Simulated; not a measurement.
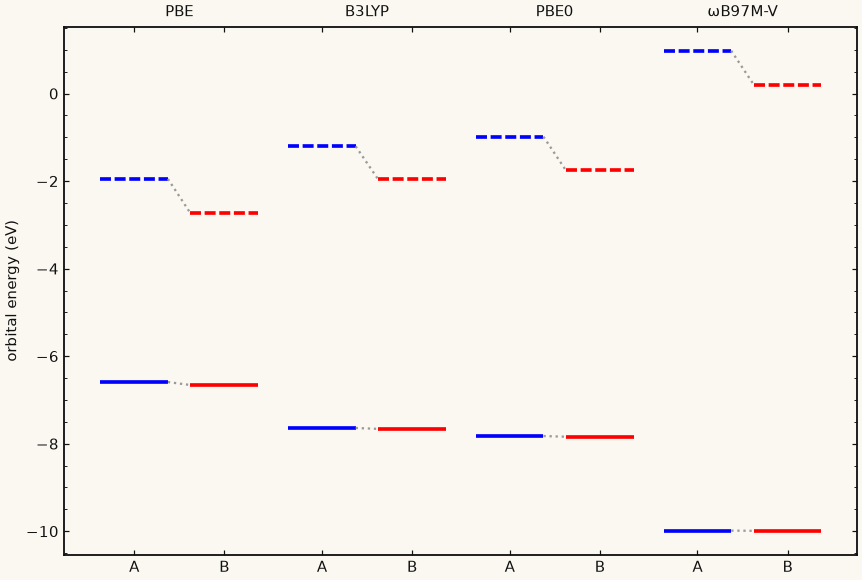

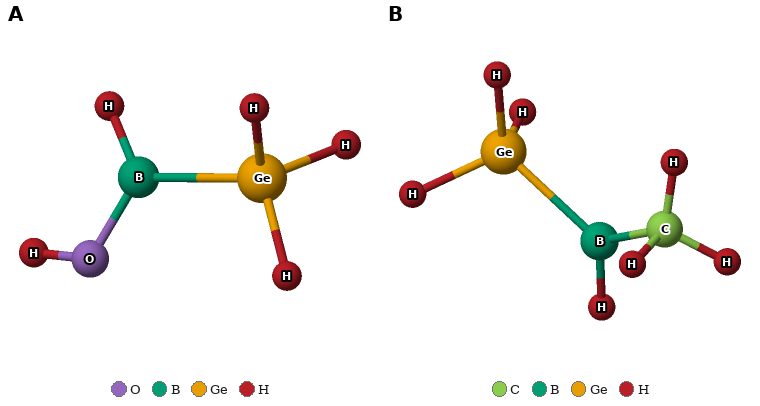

One change: A, BGeH₅O (SMILES O[BH][GeH3]), becomes B, CH₇BGe (SMILES C[BH][GeH3]). OH on B is replaced by CH₃. HOMO (solid) and LUMO (dashed) computed in def2-TZVPP at PBE0-D4/def2-TZVP geometries, both minima by their frequencies, gas phase. Empty levels above zero depend strongly on the basis.

Q: What does the change do to HOMO and LUMO?

A: PBE: the HOMO falls by 0.07 eV, the LUMO falls by 0.78 eV, and the separation goes from 4.64 to 3.93 eV. B3LYP: the HOMO falls by 0.02 eV, the LUMO falls by 0.76 eV, and the separation goes from 6.44 to 5.70 eV. PBE0: the HOMO falls by 0.02 eV, the LUMO falls by 0.77 eV, and the separation goes from 6.84 to 6.08 eV. ωB97M-V: the HOMO hardly moves, the LUMO falls by 0.78 eV, and the separation goes from 10.97 to 10.19 eV.

Q: Do the functionals agree on the effect?

A: They agree on the direction for both levels; the HOMO shift lies between −0.07 and −0.01 eV and the LUMO shift between −0.78 and −0.76 eV, while the separations themselves differ by up to 6.3 eV between functionals.
